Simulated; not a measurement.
# Y3Pb: one candidate of a structure search

The task: take a trial cell of Y3Pb to zero force and stress.

Computed with an electronic-structure code (DFT PBE, scalar-relativistic, plane waves, PAW, unless a step's input says otherwise).

## Step 1: The structure to begin with

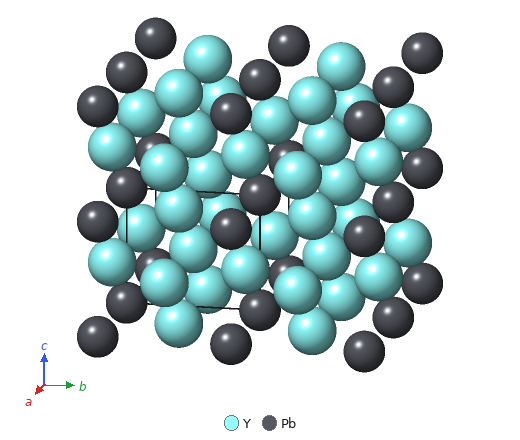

Start, viewed slightly off an axis; yttrium light teal, lead dark grey. 2×2×2 cells are drawn. Atoms on the faces are drawn again on the opposite ones.

Structure file:

```cif
data_structure
_symmetry_space_group_name_H-M 'P4/mmm'
_symmetry_Int_Tables_number 123
_cell_length_a 5.1527
_cell_length_b 5.1527
_cell_length_c 4.4981
_cell_angle_alpha 90.000
_cell_angle_beta 90.000
_cell_angle_gamma 90.000
_cell_volume 119.43
loop_
_atom_site_label
_atom_site_type_symbol
_atom_site_symmetry_multiplicity
_atom_site_Wyckoff_symbol
_atom_site_fract_x
_atom_site_fract_y
_atom_site_fract_z
_atom_site_occupancy
Y1 Y 1 c 0.50000 0.50000 0.00000 1
Y2 Y 2 e 0.00000 0.50000 0.50000 1
Pb1 Pb 1 a 0.00000 0.00000 0.00000 1
```

Recipe of the guess: species swapped into a database cell of Zr3Ag (P4/mmm, No. 123), with Y on the Zr sites and Pb on the Ag sites. Lengths come from tabulated atomic sizes and are only a guess.

## Step 2: A first look at the guess

Contents of input.yaml:

```yaml
crystal:
  lattice:
    - [5.15267236, 0.0, 0.0]
    - [0.0, 5.15267236, 0.0]
    - [0.0, 0.0, 4.49814989]
  atoms:
    - { symbol: "Y", position: [0.5, 0.5, 0.0] }
    - { symbol: "Y", position: [0.0, 0.5, 0.5] }
    - { symbol: "Y", position: [0.5, 0.0, 0.5] }
    - { symbol: Pb, position: [0.0, 0.0, 0.0] }
basis:
  ecutwfc: 420
kpoints:
  mp_grid: { grid: [4, 4, 4] }
hamiltonian:
  xc: pbe
scf:
  occupations: { method: gaussian, width: 0.1 }
  lower_state_search: "off"
output:
  forces: true
  stress: true
  eigenvalues: true
```

Started as:

```sh
$ dft run input.yaml --threads 1 --pin off --max-ram 2048MiB --backend cpu --events-out ev --progress --plain --runs-dir out
```

What it wrote, cut to the lines that bear on the results:

```text
Warning: RAYON_NUM_THREADS=1 ignored (pool sized by the plan → 1); use --threads N
[...]
Pseudopotentials: kind: paw
Pseudopotential: Y, paw, valence charge 11, recommended cutoff 420 eV (normal), Y.paw
Pseudopotential: Pb, paw, valence charge 14, recommended cutoff 420 eV (normal), Pb.paw
Functional definition: PBE
[...]
Crystal: 4 atoms, lattice volume = 119.426 Å³
Basis set: ecut = 420 eV, 2383 PW (Γ), exchange–correlation on 72×72×64 points (8 copies of the dense FFT grid, shifted against one another)
Bands: 29, of which v1, the nominal top of the filled ones, is band 24 counted from 1 (23 counted from 0)
Symmetry: 16 space group operations
Space group: P4/mmm (ITA 123), of the structure as read, at distance tolerance 4.9e-5 Å
k-points: 18 of 64
[...]
SCF iter   1: F=—  HF=-23453.428459 eV  |F-HF|=—  |Δ(HF+E_count)|=         —  Δρ=3.28e-3  dr2=2.15e-2  ethr=1.77e-3  ⟨swp⟩=5.8  Hψ=2237  notcnv=0
[...]
SCF iter   6: F=-23453.425273 eV  HF=-23453.425273 eV  |F-HF|=2.05e-9  |Δ(HF+E_count)|=   1.05e-8  Δρ=4.27e-6  dr2=2.16e-8  ethr=2.13e-10  ⟨swp⟩=7.6  Hψ=2254  notcnv=0
[...]
SCF converged after 6 iterations
Free energy (F): -23453.425273 eV
[...]
E sigma→0 (E₀):  -23453.410913 eV
Entropy (-TS):   -0.028720 eV (-7.180 meV/atom)
Fermi energy:    10.817829 eV
[...]
--- Forces (eV/Å), atoms counted from 1 ---
  atom   1  Y      0.00000000    -0.00000000    -0.00000000
  atom   2  Y      0.00000000     0.00000000     0.00000000
  atom   3  Y      0.00000000    -0.00000000    -0.00000000
  atom   4  Pb     0.00000000    -0.00000000     0.00000000
[...]
--- Stress (GPa, compression-positive) ---
       -1.913447       0.000000       0.000000
        0.000000      -1.913447       0.000000
        0.000000       0.000000       1.386327
  P = ⅓ Tr σ = -0.8135 GPa (-8.135 kbar)
--- Band table (eV; the first three rows and the last of 18) ---
[...]
```

It took 2.5 s on 1 thread of Intel Xeon 6975P-C (Granite Rapids), shared host; peak memory 0.47 GiB.

From the probe: pressure -0.8 GPa, largest force 0.00 eV/Å, gap on this mesh none (metal). The relaxation goes to the converged mesh at once.

## Step 3: Final relaxation

input.yaml, as its differences from that of step 2:

```diff
@@ -13,3 +13,3 @@
 kpoints:
-  mp_grid: { grid: [4, 4, 4] }
+  mp_grid: { grid: [10, 10, 10] }
 hamiltonian:
@@ -18,3 +18,2 @@
   occupations: { method: gaussian, width: 0.1 }
-  lower_state_search: "off"
 output:
@@ -23 +22,10 @@
   eigenvalues: true
+  write_density: true
+  write_potential: true
+  elf: true
+  volumetric_format: npy
+relax:
+  adjacent_minimum: "off"
+  f_tol: 0.01
+  max_steps: 80
+  cell: { stress_tol: 0.05 }
```

Started as:

```sh
$ dft run input.yaml --threads 1 --pin off --max-ram 2048MiB --backend cpu --events-out ev --progress --plain --runs-dir out
```

What it wrote, cut to the lines that bear on the results:

```text
Warning: RAYON_NUM_THREADS=1 ignored (pool sized by the plan → 1); use --threads N
[...]
[... 4 set-up lines as earlier in the session ...]
[...]
Crystal: 4 atoms, lattice volume = 119.426 Å³
Basis set: ecut = 420 eV, 2383 PW (Γ), exchange–correlation on 72×72×64 points (8 copies of the dense FFT grid, shifted against one another)
Bands: 29, of which v1, the nominal top of the filled ones, is band 24 counted from 1 (23 counted from 0)
[... 2 set-up lines as earlier in the session ...]
k-points: 126 of 1000
[...]
SCF iter   1: F=—  HF=-23453.434601 eV  |F-HF|=—  |Δ(HF+E_count)|=         —  Δρ=2.71e-3  dr2=1.59e-2  ethr=1.77e-3  ⟨swp⟩=6.0  Hψ=15885  notcnv=0
[...]
--- Stress (GPa, compression-positive) ---
       -0.009791       0.000000      -0.000000
        0.000000      -0.009791       0.000000
       -0.000000       0.000000       0.010099
  P = ⅓ Tr σ = -0.0032 GPa (-0.032 kbar)
--- Band table (eV; the first three rows and the last of 126) ---
[...]
--- Relaxed structure (5 steps of the walk, 4 accepted, 1 SCFs on fresh bases) ---
  F+E_penalty+E_count = -23453.56219744 eV   max|allowed force component| = 5.719e-30 eV/Å   (the final SCF, on the basis selected at the relaxed cell)
  cell:  # Å, volume = 116.6086 Å³
    - [4.886534546229769, 1.4609814234188911e-33, -1.4106021230207992e-33]
    - [-1.5113600931919566e-34, 4.886534546229769, 7.556800465959783e-34]
    - [-6.157103419315244e-34, 6.59689163405471e-34, 4.883469175647023]
  atoms:
    - { symbol: Y, position: [0.5, 0.5, 1.9902771572297557e-35] }
    - { symbol: Y, position: [-4.932781918860415e-34, 0.5, 0.5000000000000001] }
    - { symbol: Y, position: [0.5, 9.402727706811037e-35, 0.5000000000000001] }
    - { symbol: Pb, position: [5.167850111530692e-34, -6.48262593450947e-35, -1.88992704846187e-35] }
```

It took 79 s on 1 thread of Intel Xeon 6975P-C (Granite Rapids), shared host; peak memory 0.7 GiB.

Relaxation path:

| step | E - E(step 1) (eV/cell) | largest force component (eV/Å) | pressure (GPa) | volume (Å³) |
| --- | --- | --- | --- | --- |
| 1 | 0.0000 | 0.0000 | -0.82 | 119.43 |
| 2 | -0.0888 | 0.0000 | -0.17 | 117.24 |
| 3 | -0.1294 | 0.0000 | -0.21 | 117.12 |
| 4 | -0.1290 | 0.0000 | 0.37 | 115.70 |
| 5 | -0.1300 | 0.0000 | 0.00 | 116.61 |
| 6 | -0.1299 | 0.0000 | 0.00 | 116.61 |

Step 1 is the start. Step 6 repeats the geometry before it on a plane-wave basis chosen anew for that cell, so its energy need not be comparable with the rows above. Step 4 was tried and not accepted.

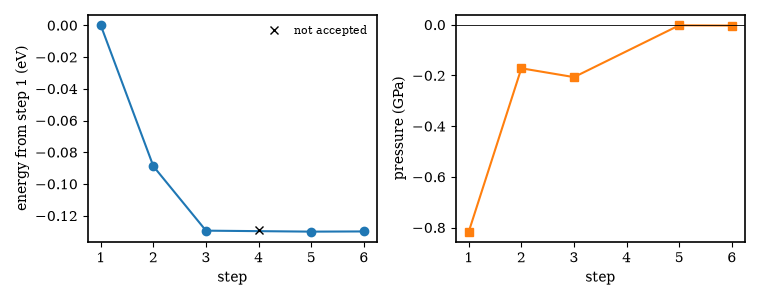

Energy and pressure along the relaxation.

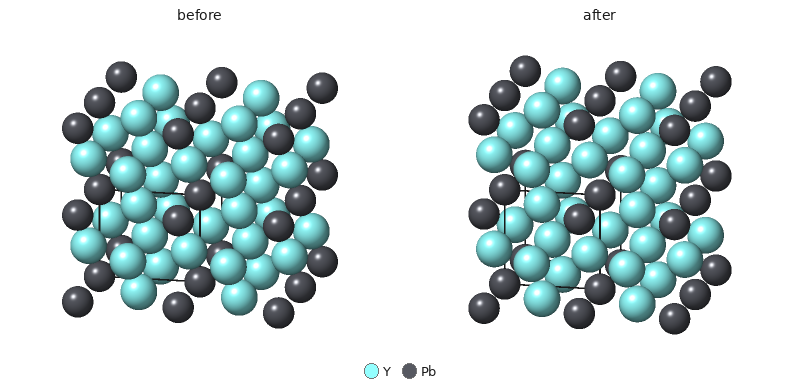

Before and after, at one scale.

|  | before | after | change |
| --- | --- | --- | --- |
| a (Å) | 5.153 | 4.887 | -5.2 % |
| b (Å) | 5.153 | 4.887 | -5.2 % |
| c (Å) | 4.498 | 4.883 | +8.6 % |
| volume (Å³/atom) | 29.86 | 29.15 | -2.4 % |
| shortest distance (Å) | 3.420 | 3.454 | +1.0 % |
| space group (0.01 Å) | P4/mmm | Pm-3m | changed |

Forces and stress were held to the start's 16 operations: a distortion of lower symmetry was not tested.

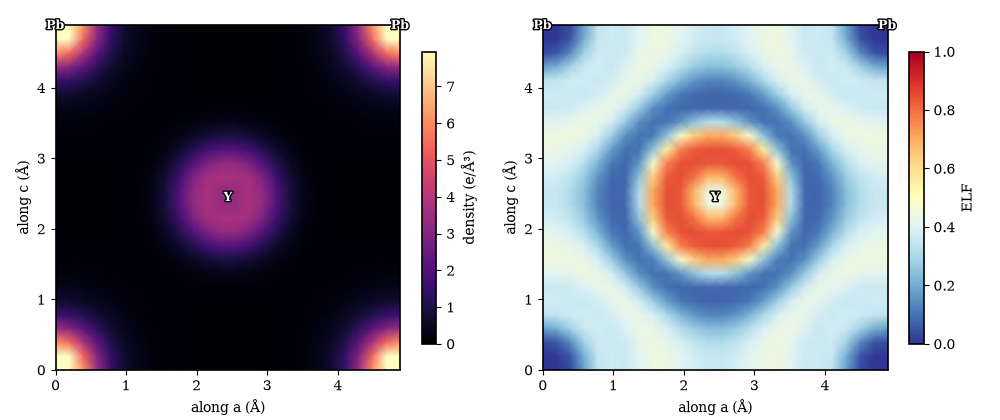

Density (left) and ELF (right) in a lattice plane of the grid's cell (edges 4.89 and 4.88 Å, at 0.000 of the third edge), which holds Y and Pb. Only atoms in the plane are labelled; the density scale stops at 7.95 e/Å³. Both are smooth fields of the valence electrons: close to the nuclei they are not physical.

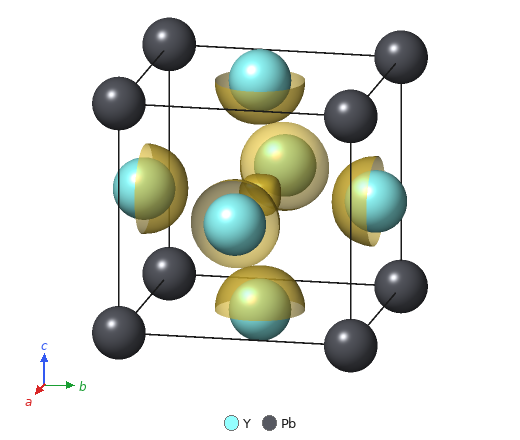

Surface of ELF = 0.62, drawn in one cell.

The highest ELF values outside the cores: 0.68 between the atoms, 2.3 Å from Y.

## Step 4: Summary of results

```
                              quantity                                                                      value
symmetry at the end (tolerance 0.05 Å)                                                space group Pm-3m (No. 221)
                     conventional cell  a = 4.886 Å, b = 4.886 Å, c = 4.886 Å, α = 90.00°, β = 90.00°, γ = 90.00°
                                volume                                                              29.15 Å³/atom
              energy over the elements                                                              -0.28 eV/atom
                       gap on the mesh                                                               none (metal)
```

**Reading.** The symmetry goes from space group P4/mmm (No. 123) to space group Pm-3m (No. 221) (read at 0.05 Å; 0.001 Å gives P4/mmm (No. 123)), and the volume per atom shrinks by 2.4 % from the first guess. A negative formation energy is needed for stability but isn't enough; other structures and compounds were not set against it here. No finished test with a distortion of lower symmetry is shown, so the end may be a saddle point. Spin-orbit coupling is left out for Pb.
